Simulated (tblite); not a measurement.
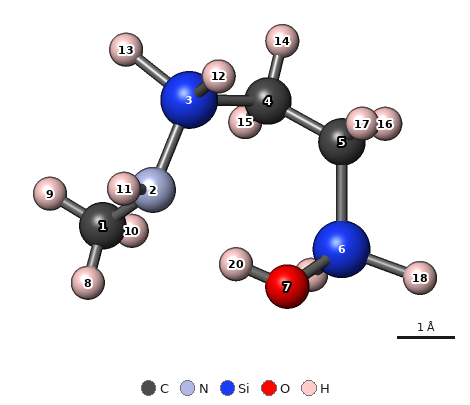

Fig. 1: The structure as given in the input (ball-and-stick view, seen at a tilt; atoms are numbered from 1 in the order of the input).

# C$_{3}$H$_{13}$NOSi$_{2}$: geometry relaxation

- system: C$_{3}$H$_{13}$NOSi$_{2}$
- method: GFN2-xTB geometry optimisation, gas phase (tblite 0.8.0)

The input
```
{"job": {"xc": "GFN2-xTB", "basis": "xTB", "kind": "relax"}, "charge": 0, "multiplicity": 1}
C      2.385600     0.567100    -0.030600
N      1.079400     1.227500     0.159400
Si    -0.014100     0.749500     1.397100
C     -0.854200    -0.857100     0.941700
C     -1.829900    -0.872300    -0.233000
Si    -1.104200    -0.800800    -1.974600
O     -0.371800     0.658800    -2.302300
H      2.891900     1.028600    -0.882100
H      3.029500     0.680800     0.847600
H      2.253700    -0.498300    -0.242400
H      1.261900     2.215900     0.313300
H     -1.015100     1.842500     1.502300
H      0.748200     0.645600     2.656300
H     -1.417100    -1.171100     1.835500
H     -0.086200    -1.623500     0.807600
H     -2.407300    -1.802200    -0.177700
H     -2.554600    -0.052600    -0.131700
H     -2.172000    -1.035400    -2.968100
H     -0.082000    -1.864400    -2.107300
H      0.253100     0.971900    -1.603900
```

The first line tells a small driver script what to run in tblite; the rest is the geometry in Å.

Command:
```bash
OMP_NUM_THREADS=1 python <driver script> task.json out
```

Output
```
step      E/eV     max force
  0    -640.88813    1.298
  1    -640.95495    0.486
  2    -640.97393    0.421
  3    -640.98915    0.460
  4    -641.01571    0.471
  5    -641.03514    0.396
  6    -641.05286    0.275
  7    -641.06097    0.173
  8    -641.06549    0.145
  9    -641.06887    0.151
 10    -641.07233    0.164
 11    -641.07597    0.123
 12    -641.07917    0.113
 13    -641.08163    0.110
 14    -641.08360    0.112
 15    -641.08525    0.087
 16    -641.08668    0.100
 17    -641.08814    0.083
 18    -641.08973    0.096
 19    -641.09145    0.095
 20    -641.09317    0.092
 21    -641.09474    0.099
 22    -641.09610    0.080
 23    -641.09723    0.073
 24    -641.09814    0.065
 25    -641.09898    0.066
 26    -641.09984    0.065
 27    -641.10070    0.056
 28    -641.10152    0.061
 29    -641.10223    0.055
 30    -641.10277    0.046
 31    -641.10313    0.044
 32    -641.10338    0.033
 33    -641.10359    0.034
 34    -641.10380    0.035
 35    -641.10404    0.037
 36    -641.10431    0.048
 37    -641.10468    0.055
 38    -641.10523    0.050
 39    -641.10587    0.057
 40    -641.10637    0.045
 41    -641.10666    0.036
 42    -641.10686    0.036
 43    -641.10709    0.036
 44    -641.10739    0.033
 45    -641.10768    0.029
 46    -641.10786    0.024
 47    -641.10797    0.023
 48    -641.10806    0.020
 49    -641.10814    0.018
 50    -641.10820    0.016
 51    -641.10826    0.018
 52    -641.10831    0.022
 53    -641.10837    0.020
 54    -641.10843    0.017
 55    -641.10848    0.013
 56    -641.10852    0.012
 57    -641.10855    0.014
 58    -641.10860    0.016
 59    -641.10864    0.019
 60    -641.10868    0.017
 61    -641.10871    0.016
 62    -641.10876    0.020
 63    -641.10882    0.019
 64    -641.10888    0.018
 65    -641.10893    0.017
 66    -641.10898    0.018
 67    -641.10903    0.018
 68    -641.10911    0.022
 69    -641.10919    0.019
 70    -641.10925    0.014
 71    -641.10928    0.013
 72    -641.10931    0.012
 73    -641.10935    0.018
 74    -641.10941    0.021
 75    -641.10948    0.022
 76    -641.10953    0.025
 77    -641.10958    0.025
 78    -641.10964    0.018
 79    -641.10970    0.018
 80    -641.10975    0.016
 81    -641.10977    0.011
 82    -641.10978    0.008
 83    -641.10979    0.007
 84    -641.10981    0.008
 85    -641.10982    0.009
 86    -641.10982    0.008
 87    -641.10983    0.007
 88    -641.10984    0.005
 89    -641.10984    0.004
 90    -641.10984    0.003
 91    -641.10985    0.004
 92    -641.10985    0.005
 93    -641.10986    0.006
 94    -641.10986    0.006
 95    -641.10987    0.005
 96    -641.10987    0.005
 97    -641.10988    0.005
 98    -641.10988    0.006
 99    -641.10989    0.007
100    -641.10990    0.006
101    -641.10990    0.005
102    -641.10991    0.004
103    -641.10991    0.004
104    -641.10991    0.004
105    -641.10992    0.004
106    -641.10992    0.004
107    -641.10992    0.003
108    -641.10992    0.004
109    -641.10993    0.004
110    -641.10993    0.003
111    -641.10993    0.004
112    -641.10993    0.003
113    -641.10993    0.003
114    -641.10994    0.003
115    -641.10994    0.004
116    -641.10994    0.005
117    -641.10995    0.004
118    -641.10995    0.004
119    -641.10995    0.003
```

Trajectory as extended XYZ (Å, eV, eV/Å), 11 of the 12 frames kept, from step=0 to step=119
```
20
Properties=species:S:1:pos:R:3:forces:R:3 step=0 energy=-640.88813
C     2.3856    0.5671   -0.0306   -0.3790   0.1770  -0.0740
N     1.0794    1.2275    0.1594    1.0170   0.3570  -0.3950
Si   -0.0141    0.7495    1.3971   -0.4830   0.3850   0.5330
C    -0.8542   -0.8571    0.9417   -0.2370  -0.6150   0.3690
C    -1.8299   -0.8723   -0.2330   -0.3200   0.0380  -0.0150
Si   -1.1042   -0.8008   -1.9746    0.8180   0.7680  -0.6520
O    -0.3718    0.6588   -2.3023   -0.0800  -0.8710   0.7810
H     2.8919    1.0286   -0.8821   -0.0580  -0.0690   0.0280
H     3.0295    0.6808    0.8476   -0.0530  -0.0970  -0.0250
H     2.2537   -0.4983   -0.2424   -0.1250   0.2590   0.1060
H     1.2619    2.2159    0.3133    0.0620  -0.0400  -0.4230
H    -1.0151    1.8425    1.5023    0.2840  -0.1990  -0.0500
H     0.7482    0.6456    2.6563   -0.1770  -0.1230   0.1060
H    -1.4171   -1.1711    1.8355    0.1330   0.0310  -0.1110
H    -0.0862   -1.6235    0.8076   -0.0900  -0.1000  -0.1380
H    -2.4073   -1.8022   -0.1777   -0.0250   0.1160   0.0690
H    -2.5546   -0.0526   -0.1317    0.1320  -0.1640   0.1450
H    -2.1720   -1.0354   -2.9681    0.2450   0.2470   0.1830
H    -0.0820   -1.8644   -2.1073   -0.1100   0.0810   0.0280
H     0.2531    0.9719   -1.6039   -0.5560  -0.1810  -0.4630
20
Properties=species:S:1:pos:R:3:forces:R:3 step=10 energy=-641.07233
C     2.3734    0.5885   -0.0334   -0.0080   0.0150  -0.0150
N     1.1168    1.2896    0.1640   -0.0790  -0.0220   0.0020
Si   -0.0070    0.7576    1.3890   -0.0160  -0.0460  -0.0340
C    -0.8499   -0.8971    0.9566   -0.0140   0.0010  -0.0710
C    -1.8378   -0.8894   -0.2173    0.0580   0.0060  -0.1400
Si   -1.0554   -0.8138   -1.9568   -0.0100  -0.0880  -0.0470
O    -0.3598    0.6146   -2.2661    0.0420  -0.0140   0.0520
H     2.8954    1.0082   -0.8932    0.0090  -0.0420  -0.0450
H     3.0351    0.6608    0.8376   -0.0140  -0.0270  -0.0240
H     2.1694   -0.4635   -0.2251   -0.0080   0.0250   0.0160
H     1.2831    2.2879    0.1629   -0.0550  -0.0410  -0.0010
H    -0.9749    1.8513    1.4765   -0.0210   0.0290  -0.0520
H     0.6636    0.5927    2.6936   -0.0230  -0.0340  -0.0030
H    -1.3997   -1.2059    1.8494    0.0340   0.0250   0.0900
H    -0.1105   -1.6817    0.7830    0.0600   0.0140   0.0060
H    -2.4412   -1.8013   -0.1716    0.0250   0.0580   0.0660
H    -2.5357   -0.0568   -0.0968    0.0270  -0.0360   0.0190
H    -2.1115   -0.9280   -2.9644    0.0850   0.0350   0.0340
H    -0.0617   -1.9014   -2.0993   -0.1180   0.0970   0.0610
H     0.2032    0.9983   -1.5815    0.0250   0.0440   0.0860
20
Properties=species:S:1:pos:R:3:forces:R:3 step=21 energy=-641.09474
C     2.3488    0.5788   -0.0569   -0.0220   0.0090   0.0070
N     1.0948    1.2837    0.1436   -0.0210   0.0030   0.0370
Si   -0.0202    0.7635    1.3779   -0.0590  -0.0790  -0.0040
C    -0.8310   -0.9031    0.9528   -0.0410  -0.0090  -0.0480
C    -1.8267   -0.8932   -0.2151    0.0070   0.0230   0.0010
Si   -1.0366   -0.7973   -1.9481   -0.0310   0.0010   0.0400
O    -0.3017    0.6195   -2.2065    0.0110  -0.0270   0.0380
H     2.8627    0.9757   -0.9323    0.0040  -0.0230  -0.0070
H     3.0117    0.6627    0.8102    0.0480   0.0090  -0.0270
H     2.1415   -0.4764   -0.2218   -0.0310   0.0070  -0.0120
H     1.2495    2.2827    0.1282    0.0260  -0.0070  -0.0160
H    -0.9890    1.8600    1.4144   -0.0090   0.0050   0.0160
H     0.6233    0.5686    2.6902    0.0210   0.0780   0.0060
H    -1.3673   -1.2127    1.8575    0.0680  -0.0360  -0.0450
H    -0.0735   -1.6706    0.7680   -0.0420   0.0270   0.0450
H    -2.4370   -1.7995   -0.1577    0.0350   0.0600  -0.0080
H    -2.5130   -0.0535   -0.0807   -0.0210  -0.0450  -0.0070
H    -2.0599   -0.8638   -2.9845   -0.0150   0.0130  -0.0140
H    -0.0890   -1.9159   -2.0593    0.0340  -0.0090  -0.0150
H     0.2076    1.0017   -1.4728    0.0360  -0.0020   0.0130
20
Properties=species:S:1:pos:R:3:forces:R:3 step=32 energy=-641.10338
C     2.3341    0.5688   -0.0698   -0.0210   0.0050   0.0020
N     1.0894    1.2837    0.1543   -0.0100   0.0000   0.0190
Si   -0.0371    0.7675    1.3827   -0.0080   0.0150   0.0160
C    -0.8307   -0.9073    0.9499    0.0160   0.0240   0.0030
C    -1.8293   -0.8929   -0.2155    0.0060  -0.0010   0.0110
Si   -1.0281   -0.7887   -1.9416    0.0100   0.0080   0.0000
O    -0.2602    0.6145   -2.1642   -0.0010  -0.0030  -0.0080
H     2.8258    0.9486   -0.9662   -0.0130  -0.0220   0.0030
H     3.0274    0.6607    0.7735   -0.0060   0.0010  -0.0210
H     2.1109   -0.4861   -0.2159    0.0040   0.0080   0.0060
H     1.2465    2.2815    0.1216    0.0150  -0.0040   0.0140
H    -1.0150    1.8596    1.4051    0.0160  -0.0290  -0.0040
H     0.6212    0.6331    2.6965   -0.0290  -0.0050  -0.0070
H    -1.3496   -1.2486    1.8519    0.0150   0.0140  -0.0170
H    -0.0615   -1.6582    0.7508   -0.0090   0.0070   0.0060
H    -2.4341   -1.8008   -0.1652    0.0120  -0.0140   0.0020
H    -2.5257   -0.0631   -0.0789    0.0060   0.0020   0.0050
H    -2.0418   -0.8252   -2.9899   -0.0060   0.0100   0.0040
H    -0.0896   -1.9166   -2.0586   -0.0010  -0.0100  -0.0110
H     0.2421    0.9804   -1.4131    0.0030  -0.0060  -0.0210
20
Properties=species:S:1:pos:R:3:forces:R:3 step=43 energy=-641.10709
C     2.3154    0.5574   -0.0782   -0.0170   0.0090   0.0060
N     1.0875    1.2922    0.1724   -0.0030   0.0100   0.0210
Si   -0.0461    0.7799    1.3939    0.0250   0.0120   0.0010
C    -0.8145   -0.8996    0.9490    0.0010   0.0080   0.0080
C    -1.8139   -0.8944   -0.2141    0.0000  -0.0110  -0.0200
Si   -1.0215   -0.7839   -1.9439    0.0000  -0.0180  -0.0200
O    -0.2332    0.6073   -2.1680    0.0080   0.0080  -0.0120
H     2.7770    0.9097   -1.0019    0.0000  -0.0180   0.0140
H     3.0392    0.6633    0.7370   -0.0010  -0.0080  -0.0200
H     2.0762   -0.4981   -0.1907    0.0090   0.0140   0.0100
H     1.2638    2.2873    0.1531    0.0080  -0.0100   0.0000
H    -1.0396    1.8550    1.3964    0.0080   0.0150  -0.0070
H     0.5778    0.6525    2.7256   -0.0100   0.0040  -0.0240
H    -1.3305   -1.2441    1.8498   -0.0100  -0.0310   0.0150
H    -0.0409   -1.6445    0.7480    0.0110   0.0040   0.0140
H    -2.4040   -1.8115   -0.1617   -0.0110  -0.0190  -0.0120
H    -2.5226   -0.0756   -0.0758    0.0120   0.0080   0.0080
H    -2.0462   -0.7880   -2.9835    0.0070  -0.0070   0.0140
H    -0.0997   -1.9258   -2.0810   -0.0240   0.0170  -0.0050
H     0.2707    0.9717   -1.4193   -0.0140   0.0130   0.0060
20
Properties=species:S:1:pos:R:3:forces:R:3 step=64 energy=-641.10888
C     2.3061    0.5443   -0.0748    0.0020   0.0000   0.0000
N     1.0913    1.2968    0.1844    0.0110  -0.0040  -0.0070
Si   -0.0528    0.7914    1.3969   -0.0010   0.0000  -0.0140
C    -0.8039   -0.8974    0.9506   -0.0030  -0.0040  -0.0050
C    -1.8003   -0.9031   -0.2164   -0.0030  -0.0010   0.0030
Si   -1.0197   -0.7791   -1.9509    0.0000   0.0080   0.0050
O    -0.2313    0.6140   -2.1673   -0.0070   0.0060   0.0040
H     2.7510    0.8664   -1.0178   -0.0040  -0.0050   0.0150
H     3.0492    0.6647    0.7206   -0.0020  -0.0110  -0.0140
H     2.0561   -0.5114   -0.1546    0.0050   0.0110   0.0090
H     1.2852    2.2886    0.1692   -0.0050  -0.0030  -0.0020
H    -1.0408    1.8712    1.3740   -0.0100   0.0040   0.0000
H     0.5511    0.6756    2.7369    0.0010  -0.0010   0.0050
H    -1.3173   -1.2550    1.8490    0.0000   0.0020  -0.0080
H    -0.0186   -1.6308    0.7509    0.0040   0.0050   0.0050
H    -2.3822   -1.8263   -0.1666    0.0000   0.0020  -0.0030
H    -2.5157   -0.0899   -0.0783   -0.0010  -0.0060   0.0150
H    -2.0584   -0.7769   -2.9759   -0.0010   0.0020  -0.0020
H    -0.1053   -1.9205   -2.1131    0.0080  -0.0050   0.0000
H     0.2509    0.9881   -1.4096    0.0060   0.0000  -0.0050
20
Properties=species:S:1:pos:R:3:forces:R:3 step=75 energy=-641.10948
C     2.3084    0.5316   -0.0682    0.0020   0.0020   0.0030
N     1.0984    1.2932    0.1849   -0.0020  -0.0020  -0.0220
Si   -0.0575    0.7994    1.3904   -0.0040  -0.0030  -0.0090
C    -0.7979   -0.8955    0.9481   -0.0020  -0.0040   0.0040
C    -1.7980   -0.9110   -0.2152   -0.0020   0.0010   0.0090
Si   -1.0247   -0.7695   -1.9514    0.0040   0.0150   0.0070
O    -0.2565    0.6363   -2.1598    0.0050   0.0010  -0.0030
H     2.7513    0.8360   -1.0181   -0.0110  -0.0030   0.0110
H     3.0563    0.6614    0.7210   -0.0020  -0.0090  -0.0040
H     2.0534   -0.5241   -0.1285    0.0070   0.0110   0.0020
H     1.2955    2.2839    0.1596    0.0010   0.0020   0.0040
H    -1.0490    1.8767    1.3550    0.0100  -0.0070  -0.0060
H     0.5359    0.6899    2.7355    0.0000   0.0040   0.0100
H    -1.3072   -1.2548    1.8480    0.0060  -0.0060  -0.0040
H    -0.0066   -1.6223    0.7478   -0.0030   0.0000   0.0060
H    -2.3685   -1.8414   -0.1669    0.0020   0.0020   0.0010
H    -2.5219   -0.1069   -0.0678   -0.0090  -0.0060  -0.0050
H    -2.0640   -0.7735   -2.9751   -0.0050   0.0040  -0.0030
H    -0.0956   -1.8977   -2.1244    0.0040  -0.0020   0.0050
H     0.2431    0.9988   -1.4079   -0.0010   0.0000  -0.0050
20
Properties=species:S:1:pos:R:3:forces:R:3 step=86 energy=-641.10982
C     2.3087    0.5226   -0.0648    0.0010   0.0020   0.0030
N     1.1010    1.2893    0.1818   -0.0040   0.0000  -0.0040
Si   -0.0600    0.8023    1.3852    0.0000   0.0010   0.0020
C    -0.7947   -0.8965    0.9490    0.0010   0.0000   0.0000
C    -1.7971   -0.9164   -0.2122    0.0010  -0.0010  -0.0010
Si   -1.0272   -0.7579   -1.9489   -0.0010  -0.0020  -0.0010
O    -0.2676    0.6522   -2.1591    0.0010  -0.0010   0.0000
H     2.7492    0.8152   -1.0191    0.0000  -0.0020   0.0010
H     3.0584    0.6591    0.7210    0.0060  -0.0010   0.0030
H     2.0519   -0.5330   -0.1113    0.0010   0.0010  -0.0080
H     1.3024    2.2794    0.1568    0.0020  -0.0010   0.0010
H    -1.0502    1.8792    1.3332   -0.0030   0.0010  -0.0010
H     0.5238    0.7059    2.7361   -0.0020   0.0010   0.0000
H    -1.2989   -1.2601    1.8497   -0.0020   0.0020   0.0020
H    -0.0002   -1.6190    0.7463   -0.0010  -0.0020  -0.0010
H    -2.3555   -1.8543   -0.1685    0.0010  -0.0020  -0.0010
H    -2.5321   -0.1234   -0.0597    0.0020  -0.0010   0.0010
H    -2.0680   -0.7641   -2.9716   -0.0010   0.0020   0.0020
H    -0.0908   -1.8801   -2.1246   -0.0010   0.0010   0.0000
H     0.2419    1.0105   -1.4121   -0.0010   0.0020   0.0020
20
Properties=species:S:1:pos:R:3:forces:R:3 step=97 energy=-641.10988
C     2.3101    0.5208   -0.0648   -0.0010   0.0010   0.0000
N     1.1027    1.2883    0.1817   -0.0010   0.0010   0.0010
Si   -0.0613    0.8034    1.3831    0.0030  -0.0010   0.0020
C    -0.7940   -0.8968    0.9498    0.0000   0.0000   0.0000
C    -1.7958   -0.9185   -0.2117   -0.0010  -0.0010  -0.0010
Si   -1.0275   -0.7558   -1.9486   -0.0020  -0.0020  -0.0010
O    -0.2685    0.6546   -2.1583   -0.0010  -0.0010   0.0010
H     2.7511    0.8142   -1.0185    0.0030   0.0020  -0.0010
H     3.0600    0.6554    0.7214    0.0010   0.0010   0.0030
H     2.0533   -0.5346   -0.1137   -0.0050  -0.0010  -0.0020
H     1.3055    2.2781    0.1579    0.0020  -0.0010   0.0000
H    -1.0537    1.8783    1.3265    0.0010   0.0010  -0.0030
H     0.5181    0.7121    2.7361    0.0000   0.0000   0.0020
H    -1.2988   -1.2586    1.8509   -0.0020   0.0000   0.0010
H     0.0001   -1.6201    0.7484    0.0030   0.0010   0.0010
H    -2.3511   -1.8582   -0.1692   -0.0020  -0.0010   0.0000
H    -2.5328   -0.1277   -0.0581   -0.0010  -0.0010   0.0010
H    -2.0714   -0.7599   -2.9682    0.0020   0.0000   0.0000
H    -0.0913   -1.8779   -2.1267    0.0000   0.0020  -0.0030
H     0.2403    1.0135   -1.4110    0.0020  -0.0010   0.0000
20
Properties=species:S:1:pos:R:3:forces:R:3 step=108 energy=-641.10992
C     2.3115    0.5204   -0.0650   -0.0010  -0.0010   0.0000
N     1.1046    1.2884    0.1820   -0.0010   0.0000   0.0000
Si   -0.0614    0.8041    1.3819    0.0010   0.0000  -0.0010
C    -0.7938   -0.8971    0.9511    0.0010   0.0000  -0.0010
C    -1.7954   -0.9209   -0.2107    0.0000   0.0000  -0.0010
Si   -1.0291   -0.7552   -1.9484    0.0000  -0.0010   0.0000
O    -0.2707    0.6559   -2.1560    0.0000   0.0000   0.0000
H     2.7558    0.8179   -1.0159    0.0010   0.0020   0.0000
H     3.0594    0.6497    0.7241    0.0000   0.0000   0.0020
H     2.0529   -0.5343   -0.1205   -0.0030  -0.0020   0.0000
H     1.3080    2.2781    0.1593    0.0010  -0.0010   0.0000
H    -1.0539    1.8784    1.3176   -0.0010   0.0020   0.0020
H     0.5143    0.7166    2.7369   -0.0010   0.0000  -0.0010
H    -1.2995   -1.2573    1.8524    0.0010   0.0010   0.0010
H     0.0006   -1.6205    0.7518    0.0020  -0.0010  -0.0020
H    -2.3492   -1.8616   -0.1684    0.0010  -0.0010   0.0010
H    -2.5340   -0.1318   -0.0563   -0.0010   0.0010  -0.0010
H    -2.0738   -0.7573   -2.9673    0.0010   0.0000   0.0020
H    -0.0923   -1.8760   -2.1317   -0.0010   0.0000   0.0010
H     0.2407    1.0130   -1.4097    0.0000   0.0000   0.0000
20
Properties=species:S:1:pos:R:3:forces:R:3 step=119 energy=-641.10995
C     2.3111    0.5195   -0.0647    0.0010   0.0000   0.0000
N     1.1053    1.2894    0.1817    0.0010   0.0000   0.0000
Si   -0.0625    0.8062    1.3803    0.0010   0.0010   0.0000
C    -0.7926   -0.8961    0.9504    0.0000   0.0000   0.0000
C    -1.7952   -0.9229   -0.2104   -0.0010   0.0020   0.0000
Si   -1.0301   -0.7551   -1.9484    0.0000   0.0000   0.0010
O    -0.2712    0.6557   -2.1551    0.0000  -0.0020  -0.0010
H     2.7595    0.8211   -1.0125    0.0000  -0.0010   0.0010
H     3.0564    0.6432    0.7277    0.0000  -0.0020   0.0000
H     2.0499   -0.5343   -0.1265   -0.0010   0.0010   0.0000
H     1.3113    2.2786    0.1611   -0.0010   0.0000   0.0000
H    -1.0536    1.8817    1.3152   -0.0020   0.0000   0.0000
H     0.5108    0.7190    2.7363    0.0020   0.0000   0.0000
H    -1.2964   -1.2564    1.8528   -0.0010  -0.0020  -0.0010
H     0.0030   -1.6182    0.7506    0.0010   0.0000   0.0000
H    -2.3466   -1.8651   -0.1674    0.0030  -0.0010   0.0000
H    -2.5358   -0.1358   -0.0555   -0.0010   0.0020   0.0000
H    -2.0759   -0.7553   -2.9661    0.0020   0.0000   0.0010
H    -0.0943   -1.8765   -2.1329   -0.0010   0.0010   0.0000
H     0.2418    1.0121   -1.4094   -0.0020   0.0000  -0.0010
```

Key numbers

- outcome: converged
- total energy: −641.1100 eV
- hardware: 1 CPU thread, shared host
- wall time: 1.4 s
- peak memory: 0.18 GiB

Hardware: one thread of Arm Neoverse N1. The machine was shared with other jobs.
